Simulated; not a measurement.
# ReOsC3: a trial structure relaxed

Aim: relax a trial structure of ReOsC3 and see where it ends.

Method: DFT PBE, scalar-relativistic, plane waves, PAW.

2 further runs of the same task are left out: 1 that didn't finish, 1 set aside as unsound or not needed.

**1. The starting structure**

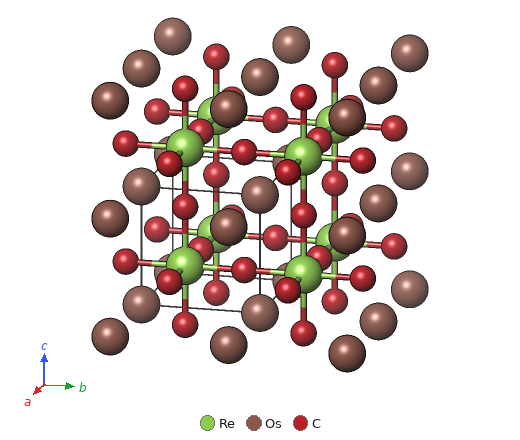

The starting structure, seen slightly off an axis (rhenium green, osmium brown, carbon red). 2×2×2 cells are drawn. Atoms on the faces are drawn again on the opposite ones.

Structure file:

```cif
data_structure
_symmetry_space_group_name_H-M 'P 1'
_symmetry_Int_Tables_number 1
_cell_length_a 3.8608
_cell_length_b 3.8608
_cell_length_c 3.8608
_cell_angle_alpha 90.000
_cell_angle_beta 90.000
_cell_angle_gamma 90.000
_cell_volume 57.55
loop_
_atom_site_label
_atom_site_type_symbol
_atom_site_fract_x
_atom_site_fract_y
_atom_site_fract_z
_atom_site_occupancy
Re1 Re 0.50000 0.50000 0.50000 1
Os1 Os 0.00000 0.00000 0.00000 1
C1 C 0.50000 0.50000 0.00000 1
C2 C 0.00000 0.50000 0.50000 1
C3 C 0.50000 0.00000 0.50000 1
```

The cell is invented: species swapped into a database cell of KIO3 (Pm-3m, No. 221), with Os on the K sites, Re on the I sites and C on the O sites. Lengths come from tabulated atomic sizes and are only a guess.

**2. A first look at the guess**

Contents of input.yaml:

```yaml
crystal:
  lattice:
    - [3.86076, 0.0, 0.0]
    - [0.0, 3.86076, 0.0]
    - [0.0, 0.0, 3.86076]
  atoms:
    - { symbol: Re, position: [0.5, 0.5, 0.5] }
    - { symbol: Os, position: [0.0, 0.0, 0.0] }
    - { symbol: C, position: [0.5, 0.5, 0.0] }
    - { symbol: C, position: [0.0, 0.5, 0.5] }
    - { symbol: C, position: [0.5, 0.0, 0.5] }
basis:
  ecutwfc: 420
kpoints:
  mp_grid: { grid: [4, 4, 4] }
hamiltonian:
  xc: pbe
scf:
  occupations: { method: gaussian, width: 0.1 }
  lower_state_search: "off"
output:
  forces: true
  stress: true
  eigenvalues: true
```

The run is started by

```
$ dft run input.yaml --threads 1 --pin off --max-ram 2048MiB --backend cpu --events-out ev --progress --plain --runs-dir out
```

Standard output, cut to the lines that bear on the results:

```text
Warning: RAYON_NUM_THREADS=1 ignored (pool sized by the plan → 1); use --threads N
[...]
Pseudopotentials: kind: paw
Pseudopotential: Re, paw, valence charge 15, recommended cutoff 420 eV (normal), Re.paw
Pseudopotential: Os, paw, valence charge 16, recommended cutoff 420 eV (normal), Os.paw
Pseudopotential: C, paw, valence charge 4, recommended cutoff 420 eV (normal), C.paw
Functional definition: PBE
[...]
Crystal: 5 atoms, lattice volume = 57.546 Å³
Basis set: ecut = 420 eV, 1141 PW (Γ), exchange–correlation on 54×54×54 points (8 copies of the dense FFT grid, shifted against one another)
Bands: 27, of which v1, the nominal top of the filled ones, is band 22 counted from 1 (21 counted from 0)
Symmetry: 48 space group operations
Space group: Pm-3m (ITA 221), of the structure as read, at distance tolerance 3.9e-5 Å
k-points: 10 of 64
[...]
SCF iter   1: F=—  HF=-22992.881733 eV  |F-HF|=—  |Δ(HF+E_count)|=         —  Δρ=1.76e-2  dr2=2.17e-1  ethr=1.77e-3  ⟨swp⟩=5.1  Hψ=1059  notcnv=0
[...]
SCF iter   7: F=-22992.839796 eV  HF=-22992.839796 eV  |F-HF|=7.28e-12  |Δ(HF+E_count)|=   1.78e-8  Δρ=2.53e-6  dr2=4.06e-9  ethr=2.33e-10  ⟨swp⟩=3.9  Hψ=800  notcnv=0
[...]
SCF converged after 7 iterations
Free energy (F): -22992.839796 eV
[...]
E sigma→0 (E₀):  -22992.830237 eV
Entropy (-TS):   -0.019117 eV (-3.823 meV/atom)
Fermi energy:    15.669339 eV
[...]
--- Forces (eV/Å), atoms counted from 1 ---
  atom   1  Re     0.00000000    -0.00000000     0.00000000
  atom   2  Os    -0.00000000     0.00000000     0.00000000
  atom   3  C      0.00000000     0.00000000     0.00000000
  atom   4  C      0.00000000    -0.00000000     0.00000000
  atom   5  C      0.00000000     0.00000000     0.00000000
[...]
--- Stress (GPa, compression-positive) ---
       15.922434       0.000000       0.000000
        0.000000      15.922434       0.000000
        0.000000       0.000000      15.922434
  P = ⅓ Tr σ = 15.9224 GPa (159.224 kbar)
--- Band table (eV; the first three rows and the last of 10) ---
  k-point 0: bands = ["-70.0757", "-64.9730", "-29.5063", "-29.5063", "-29.5063", "-27.0697", "-27.0697", "-27.0697", "1.3975", "4.3324", "4.3324", "12.0692", "12.0692", "12.0692", "13.0638", "13.0638", "13.0638", "14.1366", "14.1366", "15.4317", "15.4317", "15.4317", "15.6891", [...]
[...]
```

Wall time 0.75 s (1 thread of Intel Xeon 6975P-C (Granite Rapids), shared host); peak memory 0.37 GiB.

From the probe: pressure 15.9 GPa, largest force 0.00 eV/Å, gap on this mesh none (metal). A guess like this is first relaxed loosely on the coarse mesh.

**3. A loose first relaxation**

Edit input.yaml of step 2 so:

```diff
@@ -24 +24,6 @@
   eigenvalues: true
+relax:
+  adjacent_minimum: "off"
+  f_tol: 0.04
+  max_steps: 70
+  cell: { stress_tol: 0.4 }
```

The run is started by

```
$ dft run input.yaml --threads 1 --pin off --max-ram 2048MiB --backend cpu --events-out ev --progress --plain --runs-dir out
```

Standard output:

```text
Warning: RAYON_NUM_THREADS=1 ignored (pool sized by the plan → 1); use --threads N
Engine: dft, x86_64-unknown-linux-gnu
[... 5 set-up lines as earlier in the session ...]
  parameter kappa = 0.804
  parameter beta = 0.06672455060314922
  exchange = pbe_x(kappa = kappa, mu = beta*pi^2/3)
  correlation = pbe_c(beta = beta)
Crystal: 5 atoms, lattice volume = 57.546 Å³
Basis set: ecut = 420 eV, 1141 PW (Γ), exchange–correlation on 54×54×54 points (8 copies of the dense FFT grid, shifted against one another)
Bands: 27, of which v1, the nominal top of the filled ones, is band 22 counted from 1 (21 counted from 0)
[... 2 set-up lines as earlier in the session ...]
k-points: 10 of 64
Non-local potential: Re, projectors of the file, l = 0: 3, l = 1: 2, l = 2: 2, l = 3: 1
Non-local potential: Os, projectors of the file, l = 0: 3, l = 1: 2, l = 2: 2, l = 3: 1
Non-local potential: C, projectors of the file, l = 0: 2, l = 1: 2, l = 2: 1
PAW form: soft (Blöchl's): semilocal exchange-correlation on the pseudo side does not see the compensation charge
PAW one-centre angular grid: Re, 590 points (default); XC on 64 Gauss nodes
PAW one-centre angular grid: Os, 590 points (default); XC on 64 Gauss nodes
PAW one-centre angular grid: C, 110 points (default); XC on 64 Gauss nodes
Initial density: superposition of atomic densities (neutral atoms: chi_scale 0, normalization atom), corrected by the library's trained network
Initial wavefunctions: pseudopotential atomic-orbital guess
Functional: x = pbe(κ = 0.804, μ = 0.2195149727645171), c = pbe(β = 0.06672455060314922)
SCF iter   1: F=—  HF=-22992.881733 eV  |F-HF|=—  |Δ(HF+E_count)|=         —  Δρ=1.76e-2  dr2=2.17e-1  ethr=1.77e-3  ⟨swp⟩=5.1  Hψ=1059  notcnv=0
preconditioner: auto → Resta (q_TF=auto, 2.599 Å⁻¹)  ε∞=14.9  [insulator: Δε(μ)=0.135 eV  Ē_g=6.833 eV  σ=0.100 eV  W_gap=0.57  n_scr=18 (ndim 8)  ℏωp=25.4 eV  f_vac=0.000  D(μ)=3.22/eV (n_scr^D=26)  ε∞_Penn≈14.9]
SCF iter   2: F=—  HF=-22992.846609 eV  |F-HF|=—  |Δ(HF+E_count)|=   3.51e-2  Δρ=8.03e-3  dr2=4.43e-2  ethr=5.05e-4  ⟨swp⟩=1.6  Hψ=356  notcnv=0  defer=1
preconditioner: auto → Kerker (q_TF=auto, 2.599 Å⁻¹)  [metal: Δε(μ)=0.077 eV  Ē_g=6.832 eV  σ=0.100 eV  W_gap=0.40  n_scr=18 (ndim 8)  ℏωp=25.4 eV  f_vac=0.000  D(μ)=3.54/eV (n_scr^D=32)]
SCF iter   3: F=—  HF=-22992.839801 eV  |F-HF|=—  |Δ(HF+E_count)|=   6.81e-3  Δρ=1.13e-3  dr2=9.06e-4  ethr=1.03e-4  ⟨swp⟩=2.1  Hψ=364  notcnv=0  defer=1
SCF iter   4: F=—  HF=-22992.839836 eV  |F-HF|=—  |Δ(HF+E_count)|=   3.48e-5  Δρ=2.30e-4  dr2=5.23e-5  ethr=2.11e-6  ⟨swp⟩=1.5  Hψ=273  notcnv=0  defer=1
SCF iter   5: F=—  HF=-22992.839796 eV  |F-HF|=—  |Δ(HF+E_count)|=   4.07e-5  Δρ=4.48e-5  dr2=1.04e-6  ethr=1.22e-7  ⟨swp⟩=1.5  Hψ=283  notcnv=0  defer=3
SCF iter   6: F=—  HF=-22992.839796 eV  |F-HF|=—  |Δ(HF+E_count)|=   1.48e-7  Δρ=1.20e-5  dr2=1.02e-7  ethr=2.33e-10  ⟨swp⟩=6.0  Hψ=1126  notcnv=0
SCF iter   7: F=-22992.839796 eV  HF=-22992.839796 eV  |F-HF|=7.28e-12  |Δ(HF+E_count)|=   1.78e-8  Δρ=2.53e-6  dr2=4.06e-9  ethr=2.33e-10  ⟨swp⟩=3.9  Hψ=800  notcnv=0
SCF 1 converged in 7 iterations: F = -22992.839796 eV  dr2 = 4.06e-9
relax step   1: F+E_penalty+E_count = -22992.83979569 eV  Δ(F+E_penalty+E_count) = +0.000e0 eV  max|allowed force component| = 5.526e-29 eV/Å  Δτ_max = 0.0000 Å  P = +15.922 GPa  Ω = 57.546 Å³  (7 SCF iters, dr2 threshold 1.00e-7 eV, accepted)
Crystal: 5 atoms, lattice volume = 61.731 Å³
Basis set: ecut = 420 eV, 1213 PW (Γ), exchange–correlation on 54×54×54 points (8 copies of the dense FFT grid, shifted against one another)
Initial density: handed on by an earlier stage of this run
Initial wavefunctions: those handed on with the density
iter 1 solved again at ethr=2.05e-3 eV; its pass at ethr=3.10e-3 eV (dr2=8.79e-1 eV) is discarded
SCF iter   1: F=—  HF=-22993.086663 eV  |F-HF|=—  |Δ(HF+E_count)|=         —  Δρ=2.61e-2  dr2=8.81e-1  ethr=2.05e-3  ⟨swp⟩=1.0  Hψ=1358  notcnv=0
preconditioner: auto → Kerker (q_TF=auto, 2.569 Å⁻¹)  [metal: Δε(μ)=0.029 eV  Ē_g=6.445 eV  σ=0.100 eV  W_gap=0.16  n_scr=18 (ndim 8)  ℏωp=24.6 eV  f_vac=0.000  D(μ)=4.63/eV (n_scr^D=56)]
SCF iter   2: F=—  HF=-22993.024882 eV  |F-HF|=—  |Δ(HF+E_count)|=   6.18e-2  Δρ=1.33e-2  dr2=2.41e-1  ethr=2.05e-3  ⟨swp⟩=1.0  Hψ=270  notcnv=0
SCF iter   3: F=—  HF=-22993.001401 eV  |F-HF|=—  |Δ(HF+E_count)|=   2.35e-2  Δρ=1.57e-3  dr2=9.47e-4  ethr=5.61e-4  ⟨swp⟩=1.3  Hψ=274  notcnv=0
SCF iter   4: F=—  HF=-22993.001300 eV  |F-HF|=—  |Δ(HF+E_count)|=   1.01e-4  Δρ=4.99e-4  dr2=2.67e-4  ethr=2.20e-6  ⟨swp⟩=2.3  Hψ=462  notcnv=0
SCF iter   5: F=—  HF=-22993.001203 eV  |F-HF|=—  |Δ(HF+E_count)|=   9.68e-5  Δρ=1.24e-4  dr2=8.25e-6  ethr=6.20e-7  ⟨swp⟩=1.3  Hψ=271  notcnv=0
SCF iter   6: F=-22993.001205 eV  HF=-22993.001205 eV  |F-HF|=1.33e-7  |Δ(HF+E_count)|=   2.12e-6  Δρ=2.09e-5  dr2=1.88e-7  ethr=1.16e-9  ⟨swp⟩=5.9  Hψ=1109  notcnv=0
SCF 2 converged in 6 iterations: F = -22993.001205 eV  dr2 = 1.88e-7
relax step   2: F+E_penalty+E_count = -22993.00120532 eV  Δ(F+E_penalty+E_count) = -1.614e-1 eV  max|allowed force component| = 1.132e-28 eV/Å  Δτ_max = 0.0000 Å  P = -1.804 GPa  Ω = 61.731 Å³  energy of the carried Pulay correction = -8.270e-3 eV  (6 SCF iters, dr2 threshold 5.00e-7 eV, accepted)
Crystal: 5 atoms, lattice volume = 61.277 Å³
iter 1 solved again at ethr=2.35e-5 eV; its pass at ethr=3.10e-3 eV (dr2=1.01e-2 eV) is discarded
SCF iter   1: F=—  HF=-22993.005925 eV  |F-HF|=—  |Δ(HF+E_count)|=         —  Δρ=2.77e-3  dr2=9.83e-3  ethr=2.35e-5  ⟨swp⟩=1.0  Hψ=1105  notcnv=0
preconditioner: auto → Kerker (q_TF=auto, 2.572 Å⁻¹)  [metal: Δε(μ)=0.088 eV  Ē_g=6.492 eV  σ=0.100 eV  W_gap=0.45  n_scr=18 (ndim 8)  ℏωp=24.6 eV  f_vac=0.000  D(μ)=4.12/eV (n_scr^D=32)]
SCF iter   2: F=—  HF=-22993.005285 eV  |F-HF|=—  |Δ(HF+E_count)|=   6.40e-4  Δρ=1.47e-3  dr2=2.92e-3  ethr=2.29e-5  ⟨swp⟩=1.0  Hψ=270  notcnv=0
SCF iter   3: F=—  HF=-22993.005003 eV  |F-HF|=—  |Δ(HF+E_count)|=   2.82e-4  Δρ=1.39e-4  dr2=1.09e-5  ethr=6.79e-6  ⟨swp⟩=1.2  Hψ=272  notcnv=0
SCF iter   4: F=—  HF=-22993.004916 eV  |F-HF|=—  |Δ(HF+E_count)|=   8.73e-5  Δρ=3.48e-5  dr2=8.70e-7  ethr=2.53e-8  ⟨swp⟩=2.1  Hψ=420  notcnv=0
iter 5 did not close the SCF: its close was put off for the readings that it lacked (scf_convergence_deferred on its scf_iter line)
SCF iter   5: F=-22993.004916 eV  HF=-22993.004916 eV  |F-HF|=8.31e-9  |Δ(HF+E_count)|=   9.83e-8  Δρ=9.91e-6  dr2=5.71e-8  ethr=2.02e-9  ⟨swp⟩=2.1  Hψ=364  notcnv=0
SCF iter   6: F=-22993.004916 eV  HF=-22993.004916 eV  |F-HF|=4.23e-9  |Δ(HF+E_count)|=   1.38e-8  Δρ=3.65e-6  dr2=1.00e-8  ethr=1.33e-10  ⟨swp⟩=2.0  Hψ=828  notcnv=0
SCF 3 converged in 6 iterations: F = -22993.004916 eV  dr2 = 1.00e-8
relax step   3: F+E_penalty+E_count = -22993.00491563 eV  Δ(F+E_penalty+E_count) = -3.710e-3 eV  max|allowed force component| = 1.294e-29 eV/Å  Δτ_max = 0.0000 Å  P = -0.194 GPa  Ω = 61.277 Å³  energy of the carried Pulay correction = -7.402e-3 eV  (6 SCF iters, dr2 threshold 5.00e-7 eV, accepted)
Initial wavefunctions: pseudopotential atomic-orbital guess (no wavefunctions were taken with the density)
iter 1 solved again at ethr=2.54e-7 eV; its pass at ethr=3.10e-3 eV (dr2=1.09e-4 eV) is discarded
SCF iter   1: F=—  HF=-22993.014177 eV  |F-HF|=—  |Δ(HF+E_count)|=         —  Δρ=4.12e-4  dr2=1.94e-5  ethr=2.54e-7  ⟨swp⟩=3.0  Hψ=1673  notcnv=0
preconditioner: auto → Kerker (q_TF=auto, 2.572 Å⁻¹)  [metal: Δε(μ)=0.091 eV  Ē_g=6.489 eV  σ=0.100 eV  W_gap=0.47  n_scr=18 (ndim 8)  ℏωp=24.6 eV  f_vac=0.000  D(μ)=4.24/eV (n_scr^D=32)]
SCF iter   2: F=—  HF=-22993.014249 eV  |F-HF|=—  |Δ(HF+E_count)|=   7.16e-5  Δρ=2.15e-4  dr2=4.82e-6  ethr=4.51e-8  ⟨swp⟩=1.2  Hψ=272  notcnv=0
SCF iter   3: F=—  HF=-22993.014292 eV  |F-HF|=—  |Δ(HF+E_count)|=   4.39e-5  Δρ=1.16e-5  dr2=1.46e-8  ethr=1.12e-8  ⟨swp⟩=2.0  Hψ=376  notcnv=0
SCF iter   4: F=—  HF=-22993.014295 eV  |F-HF|=—  |Δ(HF+E_count)|=   2.36e-6  Δρ=2.30e-6  dr2=1.02e-9  ethr=3.39e-11  ⟨swp⟩=2.0  Hψ=476  notcnv=0
iter 5 did not close the SCF: its close was put off for the readings that it lacked (scf_convergence_deferred on its scf_iter line)
SCF iter   5: F=-22993.014295 eV  HF=-22993.014295 eV  |F-HF|=1.09e-11  |Δ(HF+E_count)|=   1.31e-9  Δρ=3.26e-7  dr2=5.67e-11  ethr=2.36e-12  ⟨swp⟩=2.4  Hψ=364  notcnv=0
SCF iter   6: F=-22993.014295 eV  HF=-22993.014295 eV  |F-HF|=0.00e0  |Δ(HF+E_count)|=    0.00e0  Δρ=8.31e-8  dr2=5.40e-12  ethr=1.00e-12  ⟨swp⟩=2.0  Hψ=689  notcnv=0
SCF 4 converged in 6 iterations: F = -22993.014295 eV  dr2 = 5.40e-12
relax step   4: F+E_penalty+E_count = -22993.01429479 eV  Δ(F+E_penalty+E_count) = -9.379e-3 eV  max|allowed force component| = 3.399e-30 eV/Å  Δτ_max = 0.0000 Å  P = -0.034 GPa  Ω = 61.277 Å³  stress off target by 3.41e-2 GPa  SCF on the basis re-selected at this cell (its energy is not comparable with the rows above)  (6 SCF iters)
basis re-selected at this cell: Δ(F+E_penalty+E_count) = -9.379e-3 eV, ΔP = +0.159 GPa vs the last step (what re-selecting the basis moved, of the pressure what is left beyond the Pulay correction that the steps carried, after the strain that the cell walked since its last selection, with what the two solves' SCF thresholds leave and, on support functions, any second-order correction that the steps lacked; it is no measure of the basis error at this ecutwfc). This SCF's stress stands 3.41e-2 GPa from its target on what of the cell is left free (relax.cell.stress_tol is 4.00e-1 GPa) and its largest allowed force component is 3.40e-30 eV/Å (relax.f_tol is 4.00e-2 eV/Å): within both
SCF converged after 6 iterations
Free energy (F): -22993.014295 eV
Harris-Foulkes:  -22993.014295 eV  (|F-HF|=0.00e0)
Internal energy: -22992.993072 eV  (E = F + TS)
E sigma→0 (E₀):  -22993.003684 eV
Entropy (-TS):   -0.021222 eV (-4.244 meV/atom)
Fermi energy:    14.365247 eV
--- Per-component energies (eV) ---
  E_band       = -371.207883
  E_kinetic    = 1357.111319
  E_local      = -2642.454104  (includes V_loc(G=0)·N_el)
  E_nonlocal   = 125.809343
  E_hartree    = 957.147713
  E_xc         = -808.505011
  E_vxc        = -757.628960  (∫ρ·V_xc dr)
  E_paw        = -17964.388521  (= ΣΔE_a)
  E_vpaw       = -368.340826  (= ΣTr[D̂ρ^β])
  E_aug_tail   = -0.000086  (compensation charges beyond the density's cutoff)
  E_ewald      = -4017.713726
  E_smearing   = -0.021222  (= −TS)
  E_closure    = 0.000000  (closes the sum)
  Σ components = -22993.014295   (vs F -22993.014295, Δ=0.00e0)
--- Forces (eV/Å), atoms counted from 1 ---
  atom   1  Re     0.00000000    -0.00000000     0.00000000
  atom   2  Os     0.00000000     0.00000000     0.00000000
  atom   3  C      0.00000000     0.00000000     0.00000000
  atom   4  C      0.00000000     0.00000000     0.00000000
  atom   5  C      0.00000000    -0.00000000     0.00000000
  max |Σ_I F_I| component: 1.01e-29 eV/Å
--- Stress (GPa, compression-positive) ---
       -0.034067      -0.000000      -0.000000
       -0.000000      -0.034067      -0.000000
        0.000000      -0.000000      -0.034067
  P = ⅓ Tr σ = -0.0341 GPa (-0.341 kbar)
--- Band table (eV; the first three rows and the last of 10) ---
  k-point 0: bands = ["-71.2452", "-66.2764", "-30.6704", "-30.6704", "-30.6704", "-28.2925", "-28.2925", "-28.2925", "0.6307", "3.4415", "3.4415", "10.9896", "10.9896", "10.9896", "12.0483", "12.0483", "12.0483", "13.0479", "13.0479", "14.3165", "14.3165", "14.3165", "14.4259", "14.4259", "14.4259", "15.6065", "15.6065"]
  k-point 1: bands = ["-71.2451", "-66.2764", "-30.6736", "-30.6700", "-30.6700", "-28.2961", "-28.2919", "-28.2919", "1.1360", "3.5414", "3.6737", "9.3196", "10.4916", "10.4916", "11.0986", "11.0986", "11.7191", "12.3150", "12.9009", "13.8148", "14.0624", "14.5386", "14.5386", "15.7892", "15.7892", "15.7942", "16.7263"]
  k-point 2: bands = ["-71.2451", "-66.2765", "-30.6768", "-30.6695", "-30.6695", "-28.2997", "-28.2913", "-28.2913", "1.7914", "3.6482", "3.9261", "7.8962", "10.0488", "10.0488", "10.6193", "10.6193", "10.9817", "11.6398", "12.7837", "13.4990", "14.1232", "14.5843", "14.5843", "16.7268", "16.8420", "16.8420", "18.1142"]
  k-point 9: bands = ["-71.2450", "-66.2767", "-30.6756", "-30.6756", "-30.6756", "-28.2960", "-28.2960", "-28.2960", "4.8024", "4.8024", "4.8024", "7.6275", "7.9281", "7.9281", "7.9281", "8.0176", "8.0176", "14.1322", "14.1322", "14.3323", "14.3323", "14.3323", "14.6883", "16.5121", "16.5121", "16.5121", "17.8160"]
--- Relaxed structure (3 steps of the walk, 3 accepted, 1 SCFs on fresh bases) ---
  F+E_penalty+E_count = -22993.01429479 eV   max|allowed force component| = 3.399e-30 eV/Å   (the final SCF, on the basis selected at the relaxed cell)
  cell:  # Å, volume = 61.2773 Å³
    - [3.9424536954537457, -7.703719777548943e-34, -1.6691392851356043e-33]
    - [-7.703719777548943e-34, 3.9424536954537457, 0.0]
    - [-1.6691392851356043e-33, 0.0, 3.9424536954537457]
  atoms:
    - { symbol: Re, position: [0.5, 0.5, 0.5] }
    - { symbol: Os, position: [6.152450807848839e-35, 4.9884736279201356e-36, 4.157061356615945e-36] }
    - { symbol: C, position: [0.5, 0.5, -1.039265339157796e-36] }
    - { symbol: C, position: [-4.9884736279603374e-36, 0.5, 0.5] }
    - { symbol: C, position: [0.5, -1.2471184070113489e-36, 0.5] }
```

Wall time 3 s (1 thread of Intel Xeon 6975P-C (Granite Rapids), shared host); peak memory 0.39 GiB.

The steps of the relaxation:

```
step  energy from step 1 (eV/cell)  largest force component (eV/Å)  pressure (GPa)  volume (Å³)
   1                        0.0000                          0.0000           15.92        57.55
   2                       -0.1614                          0.0000           -1.80        61.73
   3                       -0.1651                          0.0000           -0.19        61.28
   4                       -0.1745                          0.0000           -0.03        61.28
```

Step 1 is the start. Step 4 repeats the geometry before it on a plane-wave basis chosen anew for that cell, so its energy need not be comparable with the rows above.

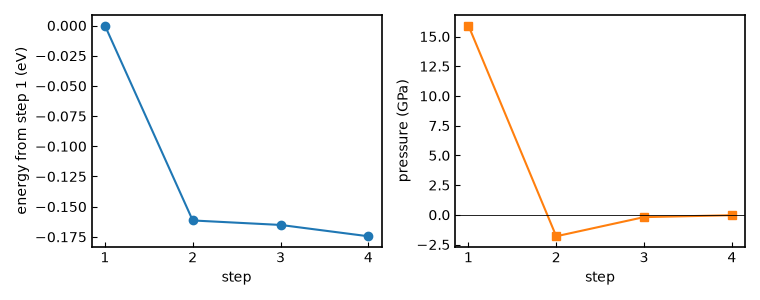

Energy and pressure along the relaxation.

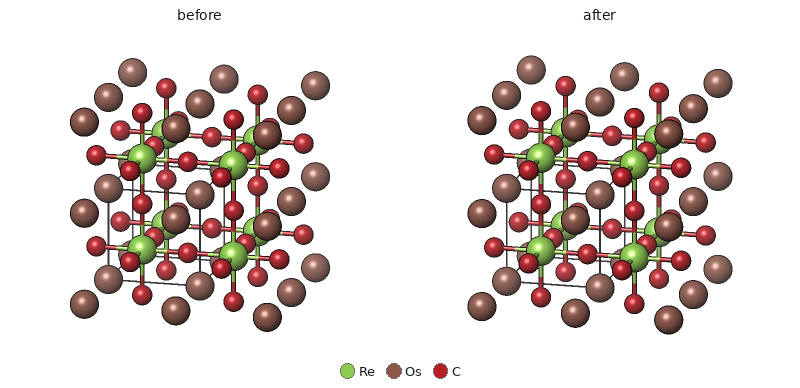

Before and after, at one scale.

|  | before | after | change |
| --- | --- | --- | --- |
| a (Å) | 3.861 | 3.942 | +2.1 % |
| b (Å) | 3.861 | 3.942 | +2.1 % |
| c (Å) | 3.861 | 3.942 | +2.1 % |
| volume (Å³/atom) | 11.51 | 12.26 | +6.5 % |
| shortest distance (Å) | 1.930 | 1.971 | +2.1 % |
| space group (0.01 Å) | Pm-3m | Pm-3m | same |

Forces and stress were held to the start's 48 operations: a distortion of lower symmetry was not tested.

(Continued in part 2 of 2.)
